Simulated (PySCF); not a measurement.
# Run report: BF₃, NMR shielding calculation

- system: BF₃ (boron trifluoride), SMILES FB(F)F
- method: GIAO LDA/pcSseg-1 NMR shielding, non-relativistic, gas phase (PySCF 2.14.0)

The geometry comes from this level: GFN2-xTB. Figures and captions count atoms from 1; the log counts them from 0 in places.

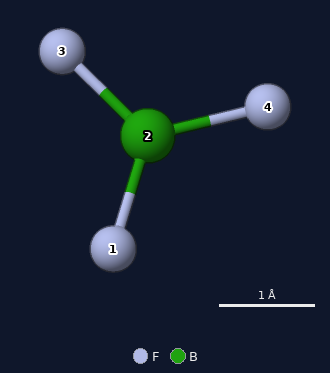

**Figure 1.** The structure (ball-and-stick view, seen at a tilt; atoms are numbered from 1 in the order of the input). Bond lengths as drawn: B–F 1.30 Å.

### Input file
```
{"job": {"kind": "nmr", "xc": "LDA", "basis": "pcSseg-1", "pop": true}, "charge": 0, "multiplicity": 1}
F     -1.105591    -0.560885     0.700206
B      0.002599     0.001294     0.316704
F      1.144974    -0.474101     0.716906
F     -0.031747     1.038466    -0.467115
```

The first line tells a small driver script what to run in PySCF; the rest is the geometry in Å.

Run as:
```bash
OMP_NUM_THREADS=1 python <driver script> task.json out
```

### Output
```
coarse grid: 4344 points
cycle   1  E = -322.3099494758  dE =  4.782e-01  |g| = 6.959e-01  |ddm| = 1.761e+00
cycle   2  E = -322.1493235122  dE =  1.606e-01  |g| = 1.282e+00  |ddm| = 7.539e-01
cycle   3  E = -322.3804846219  dE = -2.312e-01  |g| = 1.413e-02  |ddm| = 4.856e-01
cycle   4  E = -322.3805105741  dE = -2.595e-05  |g| = 7.606e-03  |ddm| = 1.533e-02
cycle   5  E = -322.3805220091  dE = -1.143e-05  |g| = 1.235e-03  |ddm| = 5.034e-03
cycle   6  E = -322.3805221552  dE = -1.461e-07  |g| = 7.002e-04  |ddm| = 5.902e-04
final grid: 46024 points
cycle   7  E = -322.3825429955  dE = -8.157e-05  |g| = 4.408e-03  |ddm| = 1.305e-02
cycle   8  E = -322.3825384023  dE =  4.593e-06  |g| = 7.115e-03  |ddm| = 4.066e-03
cycle   9  E = -322.3825453003  dE = -6.898e-06  |g| = 4.629e-04  |ddm| = 2.776e-03
cycle  10  E = -322.3825453213  dE = -2.098e-08  |g| = 2.530e-04  |ddm| = 2.214e-04
cycle  11  E = -322.3825453304  dE = -9.150e-09  |g| = 2.525e-05  |ddm| = 1.037e-04
cycle  12  E = -322.3825453305  dE = -9.152e-11  |g| = 2.720e-06  |ddm| = 1.331e-05
```

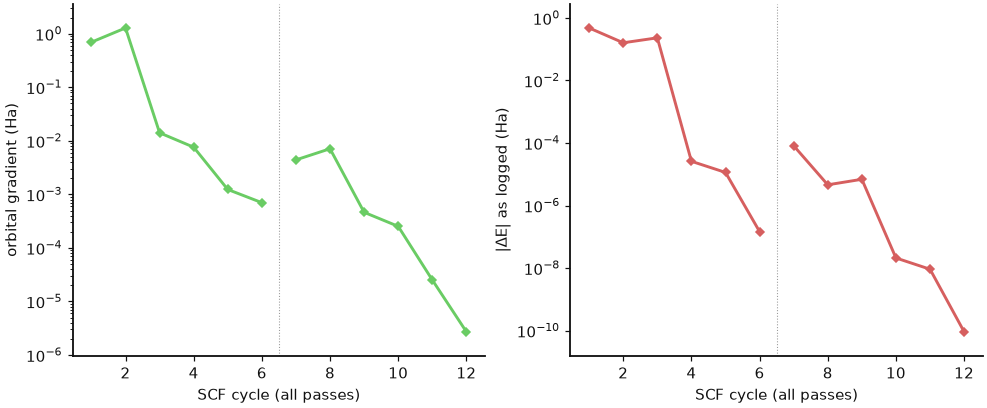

**Figure 2.** Convergence of the self-consistent field: orbital gradient and size of the energy change against the SCF cycle. The dotted line marks the change from a coarse to the final integration grid. The first 6 cycles use a coarse grid, the final grid takes over at cycle 7, and the field converges after 12 cycles in all.

```
converged SCF energy = -322.3825453305

GIAO shielding tensors (ppm)
atom      isotropic    diamagn.    paramagn.     s11        s22        s33       span
  0 F      283.727     467.099    -183.372    142.222    340.719    368.239    226.017
  1 B       82.542     196.165    -113.623     73.091     87.260     87.274     14.183
  2 F      283.747     467.088    -183.341    142.250    340.738    368.252    226.001
  3 F      283.766     467.439    -183.673    142.275    340.767    368.256    225.981
```

### Results in brief

```tsv
quantity	value
outcome	converged
total energy	−322.382545 hartree
HOMO	−10.19 eV
LUMO	−0.56 eV
dipole moment	0.00 D
isotropic shielding, F	283.7 ppm
isotropic shielding, B	82.5 ppm
hardware	1 CPU thread, shared host
wall time	1.7 s
peak memory	0.39 GiB
```

### Remarks

Settings chosen away from the usual ones: LDA/pcSseg-1.

Hardware: one thread of Arm Neoverse V2. The machine was shared with other jobs.
